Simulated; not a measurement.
## Electronic structure of H$_{28}$OSi$_{13}$ in real space

```json
{"atom": "Si", "x (Å)": "-1.4258", "y (Å)": "-0.6569", "z (Å)": "-0.1542"}
{"atom": "Si", "x (Å)": "-3.0088", "y (Å)": "1.0480", "z (Å)": "0.2933"}
{"atom": "Si", "x (Å)": "-3.9265", "y (Å)": "1.0404", "z (Å)": "2.4651"}
{"atom": "Si", "x (Å)": "-1.8539", "y (Å)": "3.0744", "z (Å)": "-0.0607"}
{"atom": "Si", "x (Å)": "-4.7971", "y (Å)": "0.8943", "z (Å)": "-1.2380"}
{"atom": "Si", "x (Å)": "-0.1719", "y (Å)": "-1.3798", "z (Å)": "1.7169"}
{"atom": "Si", "x (Å)": "1.4676", "y (Å)": "-2.9028", "z (Å)": "0.9643"}
{"atom": "Si", "x (Å)": "-1.5159", "y (Å)": "-2.5570", "z (Å)": "3.2579"}
{"atom": "Si", "x (Å)": "0.9223", "y (Å)": "0.4250", "z (Å)": "2.7681"}
{"atom": "O", "x (Å)": "-0.3509", "y (Å)": "-0.0059", "z (Å)": "-1.2887"}
{"atom": "Si", "x (Å)": "0.2482", "y (Å)": "-0.2632", "z (Å)": "-2.8580"}
{"atom": "Si", "x (Å)": "-0.1302", "y (Å)": "-2.4863", "z (Å)": "-3.5875"}
{"atom": "Si", "x (Å)": "2.5682", "y (Å)": "0.1863", "z (Å)": "-2.8513"}
{"atom": "Si", "x (Å)": "-0.7865", "y (Å)": "1.2091", "z (Å)": "-4.3953"}
{"atom": "H", "x (Å)": "-2.1104", "y (Å)": "-1.8688", "z (Å)": "-0.7543"}
{"atom": "H", "x (Å)": "-4.8838", "y (Å)": "2.1985", "z (Å)": "2.5760"}
{"atom": "H", "x (Å)": "-2.8596", "y (Å)": "1.1964", "z (Å)": "3.5149"}
{"atom": "H", "x (Å)": "-4.6877", "y (Å)": "-0.2325", "z (Å)": "2.7236"}
{"atom": "H", "x (Å)": "-0.5926", "y (Å)": "3.1082", "z (Å)": "0.7610"}
{"atom": "H", "x (Å)": "-1.4920", "y (Å)": "3.2233", "z (Å)": "-1.5140"}
{"atom": "H", "x (Å)": "-2.7190", "y (Å)": "4.2410", "z (Å)": "0.3401"}
{"atom": "H", "x (Å)": "-5.5694", "y (Å)": "-0.3775", "z (Å)": "-1.0028"}
{"atom": "H", "x (Å)": "-5.7349", "y (Å)": "2.0618", "z (Å)": "-1.0722"}
{"atom": "H", "x (Å)": "-4.2808", "y (Å)": "0.8883", "z (Å)": "-2.6527"}
{"atom": "H", "x (Å)": "2.2841", "y (Å)": "-3.3952", "z (Å)": "2.1310"}
{"atom": "H", "x (Å)": "0.8130", "y (Å)": "-4.0868", "z (Å)": "0.3021"}
{"atom": "H", "x (Å)": "2.3929", "y (Å)": "-2.2469", "z (Å)": "-0.0258"}
{"atom": "H", "x (Å)": "-2.2291", "y (Å)": "-3.6862", "z (Å)": "2.5615"}
{"atom": "H", "x (Å)": "-0.6387", "y (Å)": "-3.1360", "z (Å)": "4.3369"}
{"atom": "H", "x (Å)": "-2.5424", "y (Å)": "-1.6660", "z (Å)": "3.9035"}
{"atom": "H", "x (Å)": "-0.0718", "y (Å)": "1.4079", "z (Å)": "3.3265"}
{"atom": "H", "x (Å)": "1.8073", "y (Å)": "1.1356", "z (Å)": "1.7790"}
{"atom": "H", "x (Å)": "1.7761", "y (Å)": "-0.0887", "z (Å)": "3.8979"}
{"atom": "H", "x (Å)": "0.5741", "y (Å)": "-2.6717", "z (Å)": "-4.9069"}
{"atom": "H", "x (Å)": "0.4230", "y (Å)": "-3.4800", "z (Å)": "-2.5990"}
{"atom": "H", "x (Å)": "-1.5963", "y (Å)": "-2.7707", "z (Å)": "-3.7839"}
{"atom": "H", "x (Å)": "3.3252", "y (Å)": "-0.7933", "z (Å)": "-1.9947"}
{"atom": "H", "x (Å)": "3.0799", "y (Å)": "0.0872", "z (Å)": "-4.2657"}
{"atom": "H", "x (Å)": "2.8280", "y (Å)": "1.5789", "z (Å)": "-2.3402"}
{"atom": "H", "x (Å)": "-0.2718", "y (Å)": "0.8892", "z (Å)": "-5.7758"}
{"atom": "H", "x (Å)": "-2.2826", "y (Å)": "1.0347", "z (Å)": "-4.3872"}
{"atom": "H", "x (Å)": "-0.4660", "y (Å)": "2.6471", "z (Å)": "-4.0851"}
```

The calculation used DFT PBE, Gaussian basis def2-SVP.

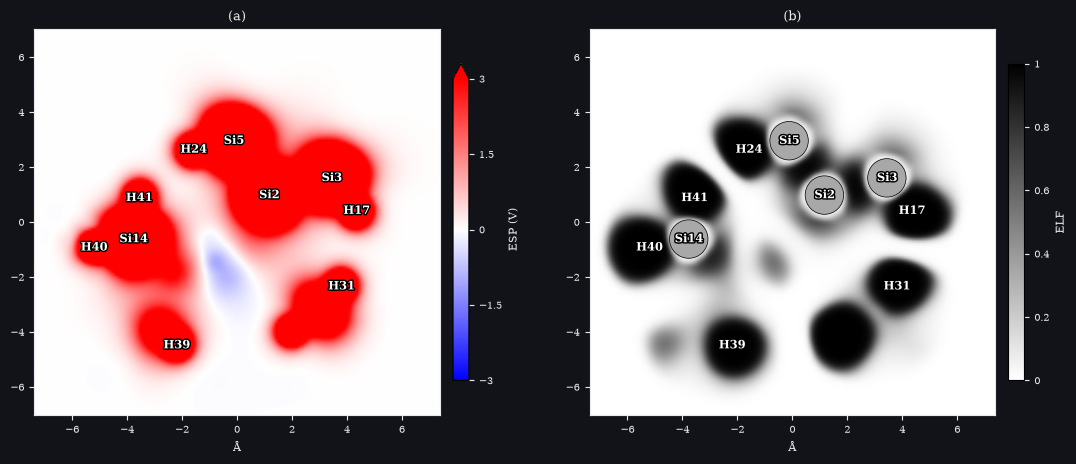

Figure 1. (a) molecular electrostatic potential; (b) electron localisation function on the plane of atoms Si3, Si2 and Si5. Grey discs cover the atomic cores in the ELF map.

What does the map show?

Answer.
- Atoms in the plane: Si and H.
- Si–Si (2.36 Å): the ELF peaks at about 1 between the atoms, as expected for a covalent bond.
- Si–H (1.50 Å): the ELF climbs to about 1 towards the hydrogen, as it does in any bond to H.
- In this plane, outside the dense part of the molecule, the potential is most negative (−1.0 V) near O10, which lies off the plane.

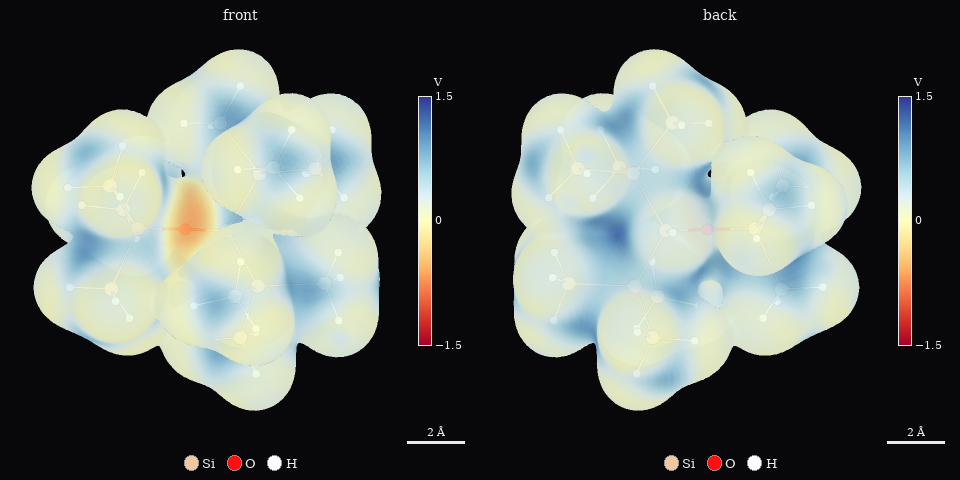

Figure 2. The electrostatic potential painted on the density surface at 0.002 e/bohr³, seen from the front and from behind; the colour scale runs from red (negative) to blue (positive).

Which sites attract a positive test charge, and which a negative one?

Answer. A positive charge is drawn to the negative regions and a negative charge to the positive ones. The most negative region (about −0.5 V) lies over O10, the most positive (about +1.0 V) over Si1, Si8 and Si12.

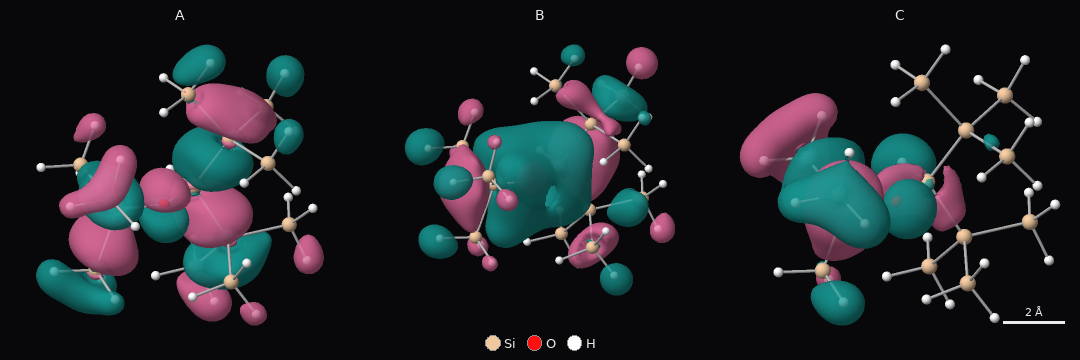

Figure 3. Three frontier orbitals at ±0.05 Å⁻³ᐟ² (teal and pink are the two phases), in no order.

Which picture is the HOMO−1, the HOMO and the LUMO?

Answer. C is the HOMO−1 (−6.58 eV). It lies mainly on Si12 (about 25 %), Si11 (about 20 %), O10 (about 15 %) and Si13 (about 15 %). A is the HOMO (−6.10 eV). It lies mainly on O10 (about 20 %), Si1 (about 10 %), Si6 (about 10 %), Si2 (about 10 %), Si14 (about 10 %) and Si11 (about 10 %). B is the LUMO (−2.19 eV). By Hirshfeld shares it lies mainly on Si1 (about 20 %), Si11 (about 15 %), O10 (about 5 %) and Si2 (about 5 %).

What is the HOMO–LUMO gap?

Answer. 3.91 eV between the orbital energies.

Timing: the PBE relaxation behind this (42 atoms in its input) took 58 min of wall time on 4 threads of Arm Neoverse N1, with a peak memory of 1.4 GiB. Launch command: `dft run input.yaml --threads 4 --pin off --max-ram 10240MiB --backend cpu --events-out ev --progress --plain --runs-dir out`. The host was shared, so the time is rough. The program was a development build.
